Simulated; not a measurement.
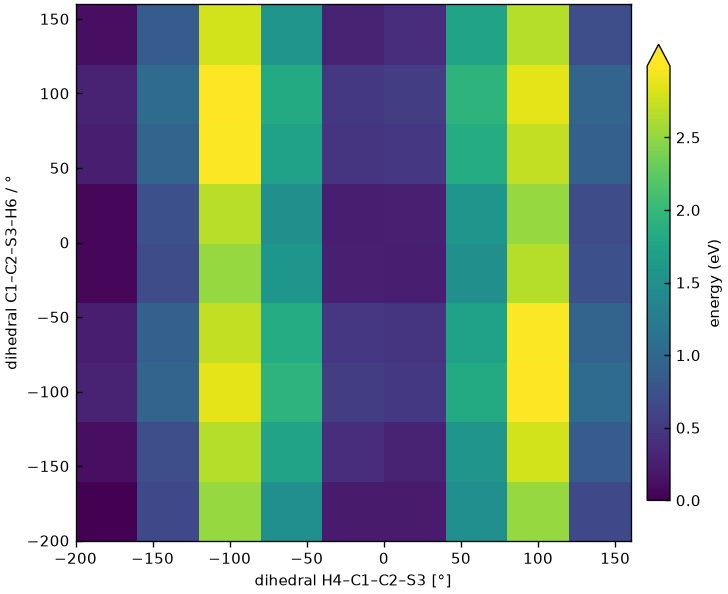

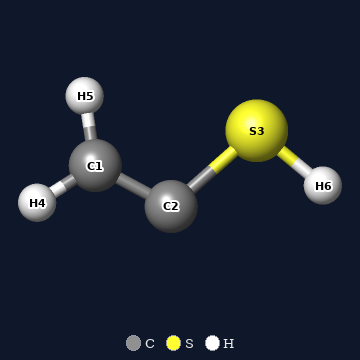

Energy landscape of C2H3S, SMILES C=[C-]S, charge −1. First axis: dihedral H4–C1–C2–S3. Second axis: dihedral C1–C2–S3–H6. Nothing is relaxed (all other coordinates rigid). Grid: 9 × 9 points; 45 points were computed and 36 follow by symmetry. Energies: eV, counted from the lowest grid point. Energies and slopes of some neighbouring points disagree (a jump in structure or state, or too coarse a mesh). The dihedral twists a double bond; near 90° a spin-restricted reference is unreliable. Level of theory: RKS wB97X-V/def2-SVPD.

The picture shows one coloured cell a grid point, one colour for all values above the top of the scale. The second picture is the structure at the lowest point.

### Where are the lowest and the highest points?

The lowest grid point is at dihedral H4–C1–C2–S3 = −180°, dihedral C1–C2–S3–H6 = −180°. Some other grid points that lie below all their computed neighbours, which need not make them true minima: dihedral H4–C1–C2–S3 = −180°, dihedral C1–C2–S3–H6 = −20° (0.050 eV higher); dihedral H4–C1–C2–S3 = −20°, dihedral C1–C2–S3–H6 = −180° (0.22 eV higher); dihedral H4–C1–C2–S3 = −20°, dihedral C1–C2–S3–H6 = 20° (0.25 eV higher). The highest grid point, dihedral H4–C1–C2–S3 = −100°, dihedral C1–C2–S3–H6 = 100°, lies 2.99 eV above the lowest.

Grid values (eV):

```csv
"dihedral C1–C2–S3–H6 ↓, dihedral H4–C1–C2–S3 →",−180,−140,−100,−60,−20,20,60,100,140
140,0.11,0.86,2.78,1.56,0.28,0.38,1.74,2.66,0.71
100,0.29,1.03,2.99,1.81,0.49,0.53,1.94,2.87,0.95
60,0.25,0.95,2.97,1.72,0.47,0.47,1.84,2.72,0.90
20,0.05,0.73,2.67,1.49,0.25,0.27,1.58,2.52,0.68
−20,0.05,0.68,2.52,1.58,0.27,0.25,1.49,2.66,0.73
−60,0.25,0.90,2.72,1.84,0.47,0.47,1.72,2.97,0.95
−100,0.29,0.95,2.87,1.94,0.53,0.49,1.81,2.99,1.03
−140,0.11,0.71,2.66,1.74,0.38,0.28,1.56,2.78,0.86
−180,0.00,0.65,2.51,1.48,0.22,0.22,1.48,2.51,0.65
```

The input of one point:

```yaml
crystal:
  periodic: [false, false, false]
  atoms:
    - { symbol: C, position_ang: [-0.395267, 0.129821, -0.959632] }
    - { symbol: C, position_ang: [-0.56454, -0.007567, 0.378111] }
    - { symbol: S, position_ang: [1.049159, -0.195955, 1.208429] }
    - { symbol: H, position_ang: [-1.28005, 0.25388, -1.60318] }
    - { symbol: H, position_ang: [0.572863, 0.131538, -1.503293] }
    - { symbol: H, position_ang: [0.617921, -0.310298, 2.479713] }
total_charge: -1
basis:
  gaussian: { orbitals: def2-SVPD }
hamiltonian:
  xc: { name: wB97X-V }
output:
  forces: true
```

The whole map (45 points run) took 6.1 min on 1 thread of Arm Neoverse V2 (shared host).
